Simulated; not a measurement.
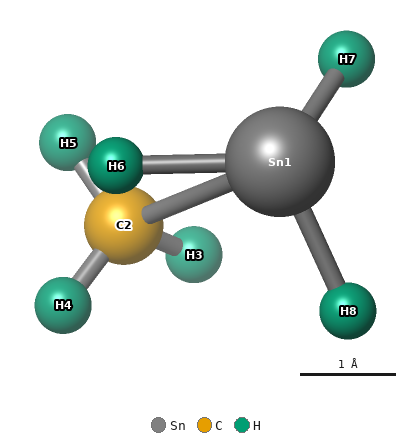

**Figure 1.** The input geometry (ball-and-stick view, seen at a tilt; atoms are numbered from 1 in the order of the input). Sticks mark near contacts. Bond lengths as drawn: C–H 1.10 Å, C–Sn 2.53 Å and H–Sn 1.73 to 1.74 Å.

CH6Sn: molecular dynamics (part 1 of 3)

System: CH6Sn.
Method: RKS PBE-D4/def2-SVP.

It belongs to a series of runs on one base structure; here: dynamics from the highest image of the converged band. Figures and captions count atoms from 1; the log counts them from 0 in places.

**The input**
```yaml
crystal:
  periodic: [false, false, false]
  atoms:
    - { symbol: Sn, position_ang: [0.322603, 0.028362, -0.513354] }
    - { symbol: C, position_ang: [1.166834, -0.001887, 1.876269] }
    - { symbol: H, position_ang: [0.189313, -0.126514, 2.374289] }
    - { symbol: H, position_ang: [1.830868, -0.862384, 2.068556] }
    - { symbol: H, position_ang: [1.638909, 0.960048, 2.140895] }
    - { symbol: H, position_ang: [1.896812, 0.112934, 0.188676] }
    - { symbol: H, position_ang: [-0.695424, 1.35226, -0.040101] }
    - { symbol: H, position_ang: [-0.491515, -1.462819, -0.156931] }
basis:
  gaussian: { orbitals: def2-SVP }
hamiltonian:
  xc: pbe
  dispersion: d4
md:
  timestep: 0.5
  n_steps: 200
  ensemble: nve
  temperature: 300.0
  initial_velocities: maxwell_boltzmann
  seed: 6049
```

Hardware: 1 thread of Intel Xeon (Sapphire Rapids), 32 GiB of memory available, shared host.

Launched with:
```bash
dft run input.yaml --threads 1 --pin off --max-ram 2048MiB --backend cpu --events-out ev --progress --plain --runs-dir out
```

**Output**
```
Engine: dft, x86_64-unknown-linux-gnu
Functional definition: PBE
  parameter kappa = 0.804
  parameter beta = 0.06672455060314922
  exchange = pbe_x(kappa = kappa, mu = beta*pi^2/3)
  correlation = pbe_c(beta = beta)
797 factors; their error is unknown
mean field evaluation 1: about -6949.3803 eV, gradient 6.1e1 eV
mean field evaluation 2: about -6915.6673 eV, gradient 1.0e2 eV
mean field evaluation 4: about -6959.7273 eV, gradient 1.2e1 eV
mean field evaluation 8: about -6960.5311 eV, gradient 1.1e-1 eV
mean field evaluation 16: about -6960.5166 eV, gradient 3.9e-5 eV
mean field -6960.51664343 eV, -255.7942686385 hartree, gradient 3.9e-5 eV, S^2 0.000000; 0 other end points of the search recorded, 0 dependent functions left out
the calculation of the forces begins
reference -6960.51667875 eV, -255.7942699363 hartree; 17, 17 occupied and 53, 53 virtual orbitals, 797 factors
md step     0: t =     0.00 fs  T =   300.0 K  F+E_penalty+E_count = -6960.63487836 eV  E_kin = 0.232668 eV  conserved = -6960.40221036 eV  (25 SCF iters)
these checks for a lower state are left out or cut short: starts, cluster_reference, orbital_swaps, neighbouring_geometries, increment
797 factors; their error is unknown
mean field -6960.51434205 eV, -255.7941840644 hartree, gradient 1.2e-5 eV, S^2 0.000000; 0 other end points of the search recorded, 0 dependent functions left out
the calculation of the forces begins
reference -6960.51437737 eV, -255.7941853621 hartree; 17, 17 occupied and 53, 53 virtual orbitals, 797 factors
md step     1: t =     0.50 fs  T =   296.9 K  F+E_penalty+E_count = -6960.63242467 eV  E_kin = 0.230237 eV  conserved = -6960.40218817 eV  (27 SCF iters)
[... from here on the SCF iterations and repeated set-up lines of each step are left out, up to the last step ...]
md step     2: t =     1.00 fs  T =   287.9 K  F+E_penalty+E_count = -6960.62540038 eV  E_kin = 0.223282 eV  conserved = -6960.40211842 eV  (27 SCF iters)
md step     3: t =     1.50 fs  T =   274.5 K  F+E_penalty+E_count = -6960.61491311 eV  E_kin = 0.212901 eV  conserved = -6960.40201208 eV  (27 SCF iters)
md step     4: t =     2.00 fs  T =   258.8 K  F+E_penalty+E_count = -6960.60263771 eV  E_kin = 0.200749 eV  conserved = -6960.40188915 eV  (27 SCF iters)
md step     5: t =     2.50 fs  T =   243.3 K  F+E_penalty+E_count = -6960.59050217 eV  E_kin = 0.188729 eV  conserved = -6960.40177322 eV  (27 SCF iters)
md step     6: t =     3.00 fs  T =   230.3 K  F+E_penalty+E_count = -6960.58032068 eV  E_kin = 0.178636 eV  conserved = -6960.40168449 eV  (27 SCF iters)
md step     7: t =     3.50 fs  T =   221.6 K  F+E_penalty+E_count = -6960.57348080 eV  E_kin = 0.171847 eV  conserved = -6960.40163419 eV  (27 SCF iters)
md step     8: t =     4.00 fs  T =   218.1 K  F+E_penalty+E_count = -6960.57077120 eV  E_kin = 0.169149 eV  conserved = -6960.40162198 eV  (27 SCF iters)
md step     9: t =     4.50 fs  T =   220.2 K  F+E_penalty+E_count = -6960.57238604 eV  E_kin = 0.170748 eV  conserved = -6960.40163827 eV  (27 SCF iters)
md step    10: t =     5.00 fs  T =   227.5 K  F+E_penalty+E_count = -6960.57807771 eV  E_kin = 0.176410 eV  conserved = -6960.40166739 eV  (27 SCF iters)
md step    11: t =     5.50 fs  T =   239.4 K  F+E_penalty+E_count = -6960.58739670 eV  E_kin = 0.185704 eV  conserved = -6960.40169290 eV  (27 SCF iters)
md step    12: t =     6.00 fs  T =   255.6 K  F+E_penalty+E_count = -6960.59994482 eV  E_kin = 0.198243 eV  conserved = -6960.40170198 eV  (27 SCF iters)
md step    13: t =     6.50 fs  T =   275.8 K  F+E_penalty+E_count = -6960.61558184 eV  E_kin = 0.213895 eV  conserved = -6960.40168653 eV  (27 SCF iters)
md step    14: t =     7.00 fs  T =   300.3 K  F+E_penalty+E_count = -6960.63455361 eV  E_kin = 0.232908 eV  conserved = -6960.40164531 eV  (27 SCF iters)
md step    15: t =     7.50 fs  T =   330.0 K  F+E_penalty+E_count = -6960.65752482 eV  E_kin = 0.255942 eV  conserved = -6960.40158311 eV  (27 SCF iters)
md step    16: t =     8.00 fs  T =   366.2 K  F+E_penalty+E_count = -6960.68552841 eV  E_kin = 0.284020 eV  conserved = -6960.40150816 eV  (27 SCF iters)
md step    17: t =     8.50 fs  T =   410.6 K  F+E_penalty+E_count = -6960.71986080 eV  E_kin = 0.318429 eV  conserved = -6960.40143227 eV  (28 SCF iters)
md step    18: t =     9.00 fs  T =   464.9 K  F+E_penalty+E_count = -6960.76192266 eV  E_kin = 0.360548 eV  conserved = -6960.40137498 eV  (26 SCF iters, 3 dispersion substeps)
md step    19: t =     9.50 fs  T =   530.6 K  F+E_penalty+E_count = -6960.81292947 eV  E_kin = 0.411548 eV  conserved = -6960.40138131 eV  (27 SCF iters, 3 dispersion substeps)
md step    20: t =    10.00 fs  T =   608.4 K  F+E_penalty+E_count = -6960.87335305 eV  E_kin = 0.471827 eV  conserved = -6960.40152640 eV  (27 SCF iters, 3 dispersion substeps)
md step    21: t =    10.50 fs  T =   696.2 K  F+E_penalty+E_count = -6960.94190535 eV  E_kin = 0.539973 eV  conserved = -6960.40193279 eV  (26 SCF iters, 3 dispersion substeps)
md step    22: t =    11.00 fs  T =   788.0 K  F+E_penalty+E_count = -6961.01392604 eV  E_kin = 0.611167 eV  conserved = -6960.40275903 eV  (26 SCF iters, 3 dispersion substeps)
md step    23: t =    11.50 fs  T =   870.7 K  F+E_penalty+E_count = -6961.07941537 eV  E_kin = 0.675299 eV  conserved = -6960.40411631 eV  (26 SCF iters, 3 dispersion substeps)
md step    24: t =    12.00 fs  T =   923.5 K  F+E_penalty+E_count = -6961.12205243 eV  E_kin = 0.716211 eV  conserved = -6960.40584104 eV  (26 SCF iters, 3 dispersion substeps)
md step    25: t =    12.50 fs  T =   922.4 K  F+E_penalty+E_count = -6961.12251894 eV  E_kin = 0.715370 eV  conserved = -6960.40714886 eV  (26 SCF iters, 3 dispersion substeps)
md step    26: t =    13.00 fs  T =   856.3 K  F+E_penalty+E_count = -6961.07067080 eV  E_kin = 0.664109 eV  conserved = -6960.40656226 eV  (26 SCF iters, 3 dispersion substeps)
md step    27: t =    13.50 fs  T =   751.8 K  F+E_penalty+E_count = -6960.98605544 eV  E_kin = 0.583032 eV  conserved = -6960.40302338 eV  (26 SCF iters, 3 dispersion substeps)
md step    28: t =    14.00 fs  T =   684.7 K  F+E_penalty+E_count = -6960.92927123 eV  E_kin = 0.531044 eV  conserved = -6960.39822757 eV  (27 SCF iters, 3 dispersion substeps)
md step    29: t =    14.50 fs  T =   743.7 K  F+E_penalty+E_count = -6960.97347262 eV  E_kin = 0.576789 eV  conserved = -6960.39668353 eV  (26 SCF iters, 3 dispersion substeps)
md step    30: t =    15.00 fs  T =   954.5 K  F+E_penalty+E_count = -6961.14084334 eV  E_kin = 0.740288 eV  conserved = -6960.40055495 eV  (27 SCF iters, 3 dispersion substeps)
md step    31: t =    15.50 fs  T =  1247.5 K  F+E_penalty+E_count = -6961.37395620 eV  E_kin = 0.967541 eV  conserved = -6960.40641477 eV  (27 SCF iters, 3 dispersion substeps)
md step    32: t =    16.00 fs  T =  1512.4 K  F+E_penalty+E_count = -6961.58280967 eV  E_kin = 1.172939 eV  conserved = -6960.40987058 eV  (28 SCF iters, 3 dispersion substeps)
md step    33: t =    16.50 fs  T =  1673.8 K  F+E_penalty+E_count = -6961.70810918 eV  E_kin = 1.298152 eV  conserved = -6960.40995712 eV  (27 SCF iters, 3 dispersion substeps)
md step    34: t =    17.00 fs  T =  1716.9 K  F+E_penalty+E_count = -6961.73968397 eV  E_kin = 1.331574 eV  conserved = -6960.40811026 eV  (26 SCF iters, 3 dispersion substeps)
md step    35: t =    17.50 fs  T =  1667.1 K  F+E_penalty+E_count = -6961.69879729 eV  E_kin = 1.292957 eV  conserved = -6960.40584070 eV  (26 SCF iters, 3 dispersion substeps)
md step    36: t =    18.00 fs  T =  1563.2 K  F+E_penalty+E_count = -6961.61624345 eV  E_kin = 1.212339 eV  conserved = -6960.40390493 eV  (27 SCF iters, 3 dispersion substeps)
md step    37: t =    18.50 fs  T =  1440.9 K  F+E_penalty+E_count = -6961.52004119 eV  E_kin = 1.117539 eV  conserved = -6960.40250219 eV  (27 SCF iters, 3 dispersion substeps)
md step    38: t =    19.00 fs  T =  1327.8 K  F+E_penalty+E_count = -6961.43136843 eV  E_kin = 1.029770 eV  conserved = -6960.40159846 eV  (26 SCF iters, 3 dispersion substeps)
md step    39: t =    19.50 fs  T =  1242.0 K  F+E_penalty+E_count = -6961.36434978 eV  E_kin = 0.963251 eV  conserved = -6960.40109924 eV  (27 SCF iters, 3 dispersion substeps)
md step    40: t =    20.00 fs  T =  1194.2 K  F+E_penalty+E_count = -6961.32707278 eV  E_kin = 0.926169 eV  conserved = -6960.40090358 eV  (28 SCF iters, 3 dispersion substeps)
md step    41: t =    20.50 fs  T =  1188.8 K  F+E_penalty+E_count = -6961.32289442 eV  E_kin = 0.921981 eV  conserved = -6960.40091382 eV  (28 SCF iters, 3 dispersion substeps)
md step    42: t =    21.00 fs  T =  1225.9 K  F+E_penalty+E_count = -6961.35178996 eV  E_kin = 0.950743 eV  conserved = -6960.40104715 eV  (28 SCF iters, 3 dispersion substeps)
md step    43: t =    21.50 fs  T =  1302.7 K  F+E_penalty+E_count = -6961.41154098 eV  E_kin = 1.010287 eV  conserved = -6960.40125406 eV  (27 SCF iters, 3 dispersion substeps)
md step    44: t =    22.00 fs  T =  1414.4 K  F+E_penalty+E_count = -6961.49847475 eV  E_kin = 1.096941 eV  conserved = -6960.40153415 eV  (28 SCF iters, 3 dispersion substeps)
md step    45: t =    22.50 fs  T =  1554.4 K  F+E_penalty+E_count = -6961.60750550 eV  E_kin = 1.205563 eV  conserved = -6960.40194247 eV  (26 SCF iters, 3 dispersion substeps)
md step    46: t =    23.00 fs  T =  1713.4 K  F+E_penalty+E_count = -6961.73142325 eV  E_kin = 1.328850 eV  conserved = -6960.40257352 eV  (26 SCF iters, 3 dispersion substeps)
md step    47: t =    23.50 fs  T =  1877.6 K  F+E_penalty+E_count = -6961.85972541 eV  E_kin = 1.456209 eV  conserved = -6960.40351689 eV  (26 SCF iters, 3 dispersion substeps)
md step    48: t =    24.00 fs  T =  2028.1 K  F+E_penalty+E_count = -6961.97766595 eV  E_kin = 1.572890 eV  conserved = -6960.40477578 eV  (26 SCF iters, 3 dispersion substeps)
md step    49: t =    24.50 fs  T =  2141.1 K  F+E_penalty+E_count = -6962.06668254 eV  E_kin = 1.660563 eV  conserved = -6960.40611994 eV  (26 SCF iters, 3 dispersion substeps)
md step    50: t =    25.00 fs  T =  2193.7 K  F+E_penalty+E_count = -6962.10827318 eV  E_kin = 1.701342 eV  conserved = -6960.40693129 eV  (27 SCF iters, 3 dispersion substeps)
md step    51: t =    25.50 fs  T =  2175.1 K  F+E_penalty+E_count = -6962.09322111 eV  E_kin = 1.686932 eV  conserved = -6960.40628866 eV  (26 SCF iters, 3 dispersion substeps)
md step    52: t =    26.00 fs  T =  2101.9 K  F+E_penalty+E_count = -6962.03388221 eV  E_kin = 1.630186 eV  conserved = -6960.40369625 eV  (27 SCF iters, 3 dispersion substeps)
md step    53: t =    26.50 fs  T =  2023.0 K  F+E_penalty+E_count = -6961.96925882 eV  E_kin = 1.568966 eV  conserved = -6960.40029296 eV  (26 SCF iters, 3 dispersion substeps)
md step    54: t =    27.00 fs  T =  1997.5 K  F+E_penalty+E_count = -6961.94793823 eV  E_kin = 1.549208 eV  conserved = -6960.39873019 eV  (26 SCF iters, 3 dispersion substeps)
md step    55: t =    27.50 fs  T =  2051.8 K  F+E_penalty+E_count = -6961.99173604 eV  E_kin = 1.591278 eV  conserved = -6960.40045758 eV  (26 SCF iters, 3 dispersion substeps)
md step    56: t =    28.00 fs  T =  2156.3 K  F+E_penalty+E_count = -6962.07623064 eV  E_kin = 1.672360 eV  conserved = -6960.40387037 eV  (26 SCF iters, 3 dispersion substeps)
md step    57: t =    28.50 fs  T =  2250.9 K  F+E_penalty+E_count = -6962.15209037 eV  E_kin = 1.745731 eV  conserved = -6960.40635977 eV  (26 SCF iters, 3 dispersion substeps)
md step    58: t =    29.00 fs  T =  2287.8 K  F+E_penalty+E_count = -6962.18123618 eV  E_kin = 1.774343 eV  conserved = -6960.40689288 eV  (26 SCF iters, 3 dispersion substeps)
md step    59: t =    29.50 fs  T =  2252.7 K  F+E_penalty+E_count = -6962.15312192 eV  E_kin = 1.747118 eV  conserved = -6960.40600416 eV  (26 SCF iters, 3 dispersion substeps)
md step    60: t =    30.00 fs  T =  2158.7 K  F+E_penalty+E_count = -6962.07878146 eV  E_kin = 1.674188 eV  conserved = -6960.40459324 eV  (26 SCF iters, 3 dispersion substeps)
md step    61: t =    30.50 fs  T =  2030.9 K  F+E_penalty+E_count = -6961.97828861 eV  E_kin = 1.575048 eV  conserved = -6960.40324099 eV  (26 SCF iters, 3 dispersion substeps)
md step    62: t =    31.00 fs  T =  1895.0 K  F+E_penalty+E_count = -6961.87187980 eV  E_kin = 1.469708 eV  conserved = -6960.40217154 eV  (27 SCF iters, 3 dispersion substeps)
md step    63: t =    31.50 fs  T =  1772.5 K  F+E_penalty+E_count = -6961.77611741 eV  E_kin = 1.374709 eV  conserved = -6960.40140829 eV  (28 SCF iters, 3 dispersion substeps)
md step    64: t =    32.00 fs  T =  1679.1 K  F+E_penalty+E_count = -6961.70311467 eV  E_kin = 1.302207 eV  conserved = -6960.40090753 eV  (28 SCF iters, 3 dispersion substeps)
md step    65: t =    32.50 fs  T =  1625.0 K  F+E_penalty+E_count = -6961.66093557 eV  E_kin = 1.260312 eV  conserved = -6960.40062370 eV  (28 SCF iters, 3 dispersion substeps)
md step    66: t =    33.00 fs  T =  1616.4 K  F+E_penalty+E_count = -6961.65416616 eV  E_kin = 1.253626 eV  conserved = -6960.40053984 eV  (28 SCF iters, 3 dispersion substeps)
md step    67: t =    33.50 fs  T =  1654.9 K  F+E_penalty+E_count = -6961.68416183 eV  E_kin = 1.283482 eV  conserved = -6960.40068013 eV  (27 SCF iters, 3 dispersion substeps)
md step    68: t =    34.00 fs  T =  1737.6 K  F+E_penalty+E_count = -6961.74868872 eV  E_kin = 1.347576 eV  conserved = -6960.40111252 eV  (28 SCF iters, 3 dispersion substeps)
md step    69: t =    34.50 fs  T =  1855.4 K  F+E_penalty+E_count = -6961.84090511 eV  E_kin = 1.438963 eV  conserved = -6960.40194172 eV  (27 SCF iters, 3 dispersion substeps)
md step    70: t =    35.00 fs  T =  1991.6 K  F+E_penalty+E_count = -6961.94791620 eV  E_kin = 1.544640 eV  conserved = -6960.40327602 eV  (27 SCF iters, 3 dispersion substeps)
md step    71: t =    35.50 fs  T =  2120.3 K  F+E_penalty+E_count = -6962.04952999 eV  E_kin = 1.644395 eV  conserved = -6960.40513512 eV  (27 SCF iters, 3 dispersion substeps)
md step    72: t =    36.00 fs  T =  2206.8 K  F+E_penalty+E_count = -6962.11871782 eV  E_kin = 1.711478 eV  conserved = -6960.40723964 eV  (27 SCF iters, 3 dispersion substeps)
md step    73: t =    36.50 fs  T =  2215.4 K  F+E_penalty+E_count = -6962.12688871 eV  E_kin = 1.718179 eV  conserved = -6960.40870951 eV  (27 SCF iters, 3 dispersion substeps)
md step    74: t =    37.00 fs  T =  2127.3 K  F+E_penalty+E_count = -6962.05789939 eV  E_kin = 1.649859 eV  conserved = -6960.40804065 eV  (27 SCF iters, 3 dispersion substeps)
md step    75: t =    37.50 fs  T =  1966.7 K  F+E_penalty+E_count = -6961.92949172 eV  E_kin = 1.525266 eV  conserved = -6960.40422618 eV  (26 SCF iters, 3 dispersion substeps)
md step    76: t =    38.00 fs  T =  1812.2 K  F+E_penalty+E_count = -6961.80445541 eV  E_kin = 1.405473 eV  conserved = -6960.39898231 eV  (27 SCF iters, 3 dispersion substeps)
md step    77: t =    38.50 fs  T =  1760.4 K  F+E_penalty+E_count = -6961.76202798 eV  E_kin = 1.365295 eV  conserved = -6960.39673289 eV  (27 SCF iters, 3 dispersion substeps)
md step    78: t =    39.00 fs  T =  1850.7 K  F+E_penalty+E_count = -6961.83503879 eV  E_kin = 1.435358 eV  conserved = -6960.39968109 eV  (25 SCF iters, 3 dispersion substeps)
md step    79: t =    39.50 fs  T =  2030.9 K  F+E_penalty+E_count = -6961.97986748 eV  E_kin = 1.575096 eV  conserved = -6960.40477105 eV  (26 SCF iters, 3 dispersion substeps)
md step    80: t =    40.00 fs  T =  2205.2 K  F+E_penalty+E_count = -6962.11818978 eV  E_kin = 1.710246 eV  conserved = -6960.40794344 eV  (27 SCF iters, 3 dispersion substeps)
md step    81: t =    40.50 fs  T =  2304.9 K  F+E_penalty+E_count = -6962.19576988 eV  E_kin = 1.787554 eV  conserved = -6960.40821545 eV  (26 SCF iters, 3 dispersion substeps)
md step    82: t =    41.00 fs  T =  2313.4 K  F+E_penalty+E_count = -6962.20099887 eV  E_kin = 1.794194 eV  conserved = -6960.40680466 eV  (27 SCF iters, 3 dispersion substeps)
md step    83: t =    41.50 fs  T =  2250.0 K  F+E_penalty+E_count = -6962.15006562 eV  E_kin = 1.745043 eV  conserved = -6960.40502297 eV  (27 SCF iters, 3 dispersion substeps)
md step    84: t =    42.00 fs  T =  2145.8 K  F+E_penalty+E_count = -6962.06773644 eV  E_kin = 1.664221 eV  conserved = -6960.40351574 eV  (28 SCF iters, 3 dispersion substeps)
md step    85: t =    42.50 fs  T =  2029.7 K  F+E_penalty+E_count = -6961.97661707 eV  E_kin = 1.574186 eV  conserved = -6960.40243142 eV  (28 SCF iters, 3 dispersion substeps)
md step    86: t =    43.00 fs  T =  1923.9 K  F+E_penalty+E_count = -6961.89383381 eV  E_kin = 1.492116 eV  conserved = -6960.40171761 eV  (26 SCF iters, 3 dispersion substeps)
md step    87: t =    43.50 fs  T =  1843.6 K  F+E_penalty+E_count = -6961.83111726 eV  E_kin = 1.429831 eV  conserved = -6960.40128577 eV  (26 SCF iters, 3 dispersion substeps)
md step    88: t =    44.00 fs  T =  1798.3 K  F+E_penalty+E_count = -6961.79578248 eV  E_kin = 1.394710 eV  conserved = -6960.40107256 eV  (26 SCF iters, 3 dispersion substeps)
md step    89: t =    44.50 fs  T =  1792.9 K  F+E_penalty+E_count = -6961.79157508 eV  E_kin = 1.390517 eV  conserved = -6960.40105835 eV  (27 SCF iters, 3 dispersion substeps)
md step    90: t =    45.00 fs  T =  1828.0 K  F+E_penalty+E_count = -6961.81896667 eV  E_kin = 1.417697 eV  conserved = -6960.40127000 eV  (27 SCF iters, 3 dispersion substeps)
md step    91: t =    45.50 fs  T =  1899.2 K  F+E_penalty+E_count = -6961.87474681 eV  E_kin = 1.472971 eV  conserved = -6960.40177621 eV  (27 SCF iters, 3 dispersion substeps)
md step    92: t =    46.00 fs  T =  1996.4 K  F+E_penalty+E_count = -6961.95101667 eV  E_kin = 1.548351 eV  conserved = -6960.40266553 eV  (27 SCF iters, 3 dispersion substeps)
md step    93: t =    46.50 fs  T =  2101.8 K  F+E_penalty+E_count = -6962.03404777 eV  E_kin = 1.630066 eV  conserved = -6960.40398220 eV  (27 SCF iters, 3 dispersion substeps)
md step    94: t =    47.00 fs  T =  2190.0 K  F+E_penalty+E_count = -6962.10405593 eV  E_kin = 1.698457 eV  conserved = -6960.40559917 eV  (27 SCF iters, 3 dispersion substeps)
md step    95: t =    47.50 fs  T =  2231.6 K  F+E_penalty+E_count = -6962.13779638 eV  E_kin = 1.730770 eV  conserved = -6960.40702652 eV  (27 SCF iters, 3 dispersion substeps)
md step    96: t =    48.00 fs  T =  2203.9 K  F+E_penalty+E_count = -6962.11655364 eV  E_kin = 1.709242 eV  conserved = -6960.40731124 eV  (27 SCF iters, 3 dispersion substeps)
md step    97: t =    48.50 fs  T =  2107.7 K  F+E_penalty+E_count = -6962.04013641 eV  E_kin = 1.634635 eV  conserved = -6960.40550169 eV  (26 SCF iters, 3 dispersion substeps)
md step    98: t =    49.00 fs  T =  1982.1 K  F+E_penalty+E_count = -6961.93915212 eV  E_kin = 1.537218 eV  conserved = -6960.40193384 eV  (27 SCF iters, 3 dispersion substeps)
md step    99: t =    49.50 fs  T =  1893.5 K  F+E_penalty+E_count = -6961.86758325 eV  E_kin = 1.468512 eV  conserved = -6960.39907150 eV  (27 SCF iters, 3 dispersion substeps)
md step   100: t =    50.00 fs  T =  1892.1 K  F+E_penalty+E_count = -6961.86690912 eV  E_kin = 1.467421 eV  conserved = -6960.39948811 eV  (26 SCF iters, 3 dispersion substeps)
md step   101: t =    50.50 fs  T =  1970.6 K  F+E_penalty+E_count = -6961.93098681 eV  E_kin = 1.528324 eV  conserved = -6960.40266259 eV  (26 SCF iters, 3 dispersion substeps)
md step   102: t =    51.00 fs  T =  2072.8 K  F+E_penalty+E_count = -6962.01324307 eV  E_kin = 1.607554 eV  conserved = -6960.40568909 eV  (26 SCF iters, 3 dispersion substeps)
```

Run time: the PBE-D4/def2-SVP dynamics run behind this (8 atoms in its input) took 4.1 min of wall time on one thread of Intel Xeon Platinum 8488C (Sapphire Rapids). The machine was shared, so the time is rough. The program was a development build.
